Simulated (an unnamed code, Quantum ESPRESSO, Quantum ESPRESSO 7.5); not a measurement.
# Complex bands of CaF2, fluorite type, lattice constant set to 5.201 Å

How good a tunnel barrier is CaF2, fluorite type, lattice constant set to 5.201 Å?

Main program and level: Quantum ESPRESSO 7.5; plane-wave DFT, LDA, GBRV ultrasoft pseudopotentials (cross-check by the unnamed code with PAW datasets).

## (1) Starting point

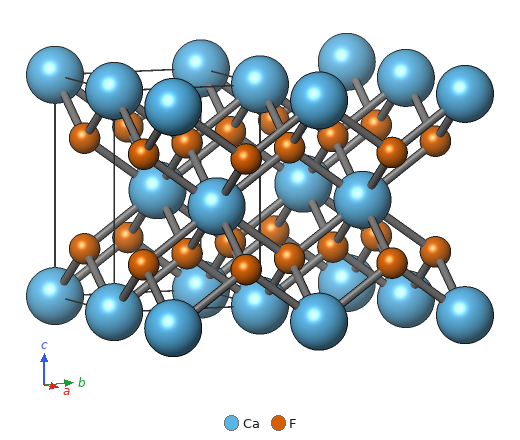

The cell as given, from the side, with the c axis up (calcium blue, fluorine orange). 2×2×1 cells are drawn. Some periodic images of atoms are drawn too.

## (2) SCF with pw.x

pwcond needs a cell whose third axis lies along the current and stands perpendicular to the other two.

The input, scf.in:

```
&control
  prefix = 'scf'
  outdir = './out'
  pseudo_dir = './pseudo'
  calculation = 'scf'
  tprnfor = .true.
/
&system
  ibrav = 0
  nat = 6
  ntyp = 2
  ecutwfc = 40
  ecutrho = 200
  occupations = 'fixed'
  nbnd = 28
/
&electrons
  conv_thr = 1e-09
  mixing_beta = 0.6
  electron_maxstep = 120
/
ATOMIC_SPECIES
  Ca  40.0780  ca_lda_v1.uspp.F.UPF
  F   18.9984  f_lda_v1.4.uspp.F.UPF
CELL_PARAMETERS angstrom
  3.67766236895123 0.00000000000000 0.00000000000000
  0.00000000000000 3.67766236895123 0.00000000000000
  0.00000000000000 0.00000000000000 5.20100000000000
ATOMIC_POSITIONS crystal
  Ca  0.000000000000 0.000000000000 0.000000000000
  F   0.500000000000 0.000000000000 0.250000000000
  F   0.000000000000 0.500000000000 0.250000000000
  Ca  0.500000000000 0.500000000000 0.500000000000
  F   0.500000000000 0.000000000000 0.750000000000
  F   0.000000000000 0.500000000000 0.750000000000
K_POINTS automatic
  6 6 6 0 0 0
```

Launch:

```
OMP_NUM_THREADS=1 mpirun -n 2 pw.x -nk 2 -in scf.in > scf.out
```

Log:

```text
Program PWSCF v.7.5 starts
[citation notice left out]

     Parallel version (MPI & OpenMP), running on       2 processor cores
     Number of MPI processes:                 2
     Threads/MPI process:                     1

     MPI processes distributed on     1 nodes
[...]
Current dimensions of program PWSCF are:
     Max number of different atomic species (ntypx) = 10
     Max number of k-points (npk) =  40000
     Max angular momentum in pseudopotentials (lmaxx) =  4
     Found identity + ( -0.5000 -0.5000 -0.5000) symmetry
     This is a supercell, fractional translations are disabled
     Message from routine setup:
     using ibrav=0 with symmetry is DISCOURAGED, use correct ibrav instead

     K-points division:     npool     =       2
     Subspace diagonalization in iterative solution of the eigenvalue problem:
     a serial algorithm will be used

     G-vector sticks info
     --------------------
     sticks:   dense  smooth     PW     G-vecs:    dense   smooth      PW
     Sum         769     609    185                22669    16135    2799

     Using Slab Decomposition

     bravais-lattice index     =            0
     lattice parameter (alat)  =       6.9498  a.u.
     unit-cell volume          =     474.7087 (a.u.)^3
     number of atoms/cell      =            6
     number of atomic types    =            2
     number of electrons       =        48.00
     number of Kohn-Sham states=           28
     kinetic-energy cutoff     =      40.0000  Ry
     charge density cutoff     =     200.0000  Ry
     scf convergence threshold =      1.0E-09
     mixing beta               =       0.6000
     number of iterations used =            8  plain     mixing
     Exchange-correlation=  SLA  PZ   NOGX NOGC
                           (   1   1   0   0   0   0   0)

     celldm(1)=   6.949775  celldm(2)=   0.000000  celldm(3)=   0.000000
     celldm(4)=   0.000000  celldm(5)=   0.000000  celldm(6)=   0.000000

     crystal axes: (cart. coord. in units of alat)
               a(1) = (   1.000000   0.000000   0.000000 )
               a(2) = (   0.000000   1.000000   0.000000 )
               a(3) = (   0.000000   0.000000   1.414214 )

     reciprocal axes: (cart. coord. in units 2 pi/alat)
               b(1) = (  1.000000  0.000000  0.000000 )
               b(2) = (  0.000000  1.000000  0.000000 )
               b(3) = (  0.000000  0.000000  0.707107 )

     PseudoPot. # 1 for Ca read from file:
     ./pseudo/ca_lda_v1.uspp.F.UPF
     Pseudo is Ultrasoft + core correction, Zval = 10.0
     Generated by new atomic code, or converted to UPF format
     Using radial grid of  845 points,  6 beta functions with:
                l(1) =   0
                l(2) =   0
                l(3) =   1
                l(4) =   1
                l(5) =   2
                l(6) =   2
     Q(r) pseudized with  8 coefficients,  rinner =    1.500   1.500   1.500
                                                       1.500   1.500

     PseudoPot. # 2 for F  read from file:
     ./pseudo/f_lda_v1.4.uspp.F.UPF
     Pseudo is Ultrasoft, Zval =  7.0
     Generated by new atomic code, or converted to UPF format
     Using radial grid of  799 points,  4 beta functions with:
                l(1) =   0
                l(2) =   0
                l(3) =   1
                l(4) =   1
     Q(r) pseudized with  8 coefficients,  rinner =    0.950   0.950   0.950

     atomic species   valence    mass     pseudopotential
     Ca               10.00    40.07800     Ca( 1.00)
     F                 7.00    18.99840     F ( 1.00)

     16 Sym. Ops., with inversion, found

   Cartesian axes

     site n.     atom                  positions (alat units)
         1        Ca     tau(   1) = (   0.0000000   0.0000000   0.0000000  )
         2        F      tau(   2) = (   0.5000000   0.0000000   0.3535534  )
         3        F      tau(   3) = (   0.0000000   0.5000000   0.3535534  )
         4        Ca     tau(   4) = (   0.5000000   0.5000000   0.7071068  )
         5        F      tau(   5) = (   0.5000000   0.0000000   1.0606602  )
         6        F      tau(   6) = (   0.0000000   0.5000000   1.0606602  )

     number of k points=    40
                       cart. coord. in units 2pi/alat
        k(    1) = (   0.0000000   0.0000000   0.0000000), wk =   0.0092593
        k(    2) = (   0.0000000   0.0000000   0.1178511), wk =   0.0185185
        k(    3) = (   0.0000000   0.0000000   0.2357023), wk =   0.0185185
        k(    4) = (   0.0000000   0.0000000  -0.3535534), wk =   0.0092593
        k(    5) = (   0.0000000   0.1666667   0.0000000), wk =   0.0370370
        k(    6) = (   0.0000000   0.1666667   0.1178511), wk =   0.0740741
        k(    7) = (   0.0000000   0.1666667   0.2357023), wk =   0.0740741
        k(    8) = (   0.0000000   0.1666667  -0.3535534), wk =   0.0370370
        k(    9) = (   0.0000000   0.3333333   0.0000000), wk =   0.0370370
        k(   10) = (   0.0000000   0.3333333   0.1178511), wk =   0.0740741
[...]
k(   40) = (  -0.5000000  -0.5000000  -0.3535534), wk =   0.0092593

     Dense  grid:    22669 G-vectors     FFT dimensions: (  32,  32,  45)

     Smooth grid:    16135 G-vectors     FFT dimensions: (  27,  27,  40)

     Estimated max dynamical RAM per process >      69.89 MB

     Estimated total dynamical RAM >     134.24 MB

     Check: negative core charge=   -0.000001

     Initial potential from superposition of free atoms

     starting charge      47.9905, renormalised to      48.0000
     Starting wfcs are   36 randomized atomic wfcs

     total cpu time spent up to now is        0.9 secs

     per-process dynamical memory:    39.9 Mb

     Self-consistent Calculation

     iteration #  1     ecut=    40.00 Ry     beta= 0.60
     Davidson diagonalization with overlap
     ethr =  1.00E-02,  avg # of iterations =  2.0

     total cpu time spent up to now is        2.2 secs

     total energy              =    -344.95454045 Ry
     estimated scf accuracy    <       0.58684214 Ry

     iteration #  2     ecut=    40.00 Ry     beta= 0.60
[...]
total energy              =    -345.12986930 Ry
     estimated scf accuracy    <       0.26975802 Ry

     iteration #  3     ecut=    40.00 Ry     beta= 0.60
[...]
total energy              =    -345.17704562 Ry
     estimated scf accuracy    <       0.00470159 Ry

     iteration #  4     ecut=    40.00 Ry     beta= 0.60
[...]
total energy              =    -345.17770042 Ry
     estimated scf accuracy    <       0.00197970 Ry

     iteration #  5     ecut=    40.00 Ry     beta= 0.60
[...]
total energy              =    -345.17815863 Ry
     estimated scf accuracy    <       0.00001369 Ry

     iteration #  6     ecut=    40.00 Ry     beta= 0.60
[...]
total energy              =    -345.17816480 Ry
     estimated scf accuracy    <       0.00000041 Ry

     iteration #  7     ecut=    40.00 Ry     beta= 0.60
[...]
total energy              =    -345.17816467 Ry
     estimated scf accuracy    <       0.00000028 Ry

     iteration #  8     ecut=    40.00 Ry     beta= 0.60
[...]
total energy              =    -345.17816472 Ry
     estimated scf accuracy    <       0.00000023 Ry

     iteration #  9     ecut=    40.00 Ry     beta= 0.60
[...]
total energy              =    -345.17816475 Ry
     estimated scf accuracy    <          4.0E-09 Ry

     iteration # 10     ecut=    40.00 Ry     beta= 0.60
[...]
End of self-consistent calculation

          k = 0.0000 0.0000 0.0000 (  1963 PWs)   bands (ev):

   -30.3773 -30.2682 -15.9816 -15.4371 -14.8433 -14.3792 -11.7608 -11.7608
   -11.5484 -11.5484 -11.5484 -10.5363   1.1499   1.8103   1.8103   1.8103
     2.6244   2.6244   4.0211   4.0211   4.2104   4.2104   4.2104   4.4926
    12.3008  12.7399  14.0585  14.0586

          k = 0.0000 0.0000 0.1179 (  1996 PWs)   bands (ev):

   -30.3701 -30.2756 -15.9506 -15.4807 -14.8141 -14.4123 -11.7469 -11.7469
   -11.5629 -11.5629 -11.4768 -10.6024   1.3198   1.8476   1.8476   1.9641
     2.5408   2.5408   3.9482   4.0672   4.0672   4.2190   4.2190   4.2753
    12.5682  12.8469  14.0497  14.1288

          k = 0.0000 0.0000 0.2357 (  2016 PWs)   bands (ev):

   -30.3502 -30.2957 -15.8626 -15.5931 -14.7328 -14.5011 -11.7085 -11.7085
   -11.6023 -11.6023 -11.2855 -10.7831   1.8000   1.9584   1.9584   2.3472
     2.3472   2.3988   3.2945   3.7203   4.1553   4.1553   4.2312   4.2312
    13.1258  13.2257  14.0354  14.3278

          k = 0.0000 0.0000-0.3536 (  1996 PWs)   bands (ev):

   -30.3230 -30.3230 -15.7339 -15.7339 -14.6188 -14.6188 -11.6556 -11.6556
   -11.6556 -11.6556 -11.0317 -11.0317   2.1339   2.1339   2.1339   2.1339
     2.5066   2.5066   3.0309   3.0309   4.2167   4.2167   4.2167   4.2167
    13.4295  13.4295  14.6197  14.6210

          k = 0.0000 0.1667 0.0000 (  2012 PWs)   bands (ev):

   -30.3633 -30.2686 -15.8652 -15.5156 -15.0372 -14.4515 -11.7414 -11.5779
   -11.5669 -11.5573 -11.4348 -10.6585   1.3272   1.8766   1.9412   2.0541
     2.5333   2.6858   3.8531   3.8922   4.0143   4.0435   4.2276   4.4374
    12.8053  12.8943  14.0887  14.1497

          k = 0.0000 0.1667 0.1179 (  2001 PWs)   bands (ev):

   -30.3570 -30.2750 -15.8470 -15.5450 -14.9989 -14.4915 -11.7292 -11.5746
   -11.5697 -11.5697 -11.3779 -10.7112   1.4850   1.9698   1.9698   2.1287
     2.4876   2.5986   3.8460   3.9089   4.0273   4.0575   4.0575   4.2352
    12.9934  13.0190  14.1467  14.1467

[...]
highest occupied, lowest unoccupied level (ev):     4.4926   12.3008

!    total energy              =    -345.17816476 Ry
     estimated scf accuracy    <          7.1E-11 Ry

     The total energy is the sum of the following terms:
     one-electron contribution =    -118.02403376 Ry
     hartree contribution      =      85.83150574 Ry
     xc contribution           =     -60.83262757 Ry
     ewald contribution        =    -252.15300917 Ry

     convergence has been achieved in  10 iterations

     Forces acting on atoms (cartesian axes, Ry/au):

     atom    1 type  1   force =     0.00000000    0.00000000    0.00000000
     atom    2 type  2   force =     0.00000000    0.00000000    0.00000641
     atom    3 type  2   force =     0.00000000    0.00000000    0.00000641
     atom    4 type  1   force =     0.00000000    0.00000000    0.00000000
     atom    5 type  2   force =     0.00000000    0.00000000   -0.00000641
     atom    6 type  2   force =     0.00000000    0.00000000   -0.00000641

     Total force =     0.000013     Total SCF correction =     0.000001

[...]
=------------------------------------------------------------------------------=
   JOB DONE.
=------------------------------------------------------------------------------=
```

It took 17 s on 2 MPI ranks of Arm Neoverse V2, shared host; peak memory 0.21 GiB.

Numbers from this step:

```
free energy                          : -4696.3882 eV
valence top, on the run's zero       : 4.493 eV
conduction bottom, on the run's zero : 12.30 eV
gap by band count                    : 7.808 eV
```

The program's own clock; routines nest. Time by routine:

```tsv
routine	wall time (s)	calls
PWSCF	16.72	1
electrons	15.59	1
c_bands	13.28	10
cegterg	12.58	200
h_psi	9	757
fftw	7.72	36026
vloc_psi	7.21	757
sum_band	2.02	10
calbec	1.28	1037
add_vuspsi	0.88	757
s_psi	0.87	757
h_psi:calbec	0.86	757
init_run	0.83	1
wfcinit	0.6	1
```

The run needed 10 iterations to bring the estimated error under 1e-09 Ry.

[end of part 1 of 3]

[Logs are printed without paths, hosts, clocks, repeated set-up lines and the standing remarks that a program may print on its own settings, such as how far it seeks lower states.]

[Hosts, paths, dates, database ids (printed as entryN), source tags and the programs' standing remarks are cut or masked in the printed files.]

[Maps of the electrostatic potential energy from the unnamed code leave out the sawtooth potential of an applied field or a dipole correction, so their vacuum need not be flat; planar profiles and work functions include it.]
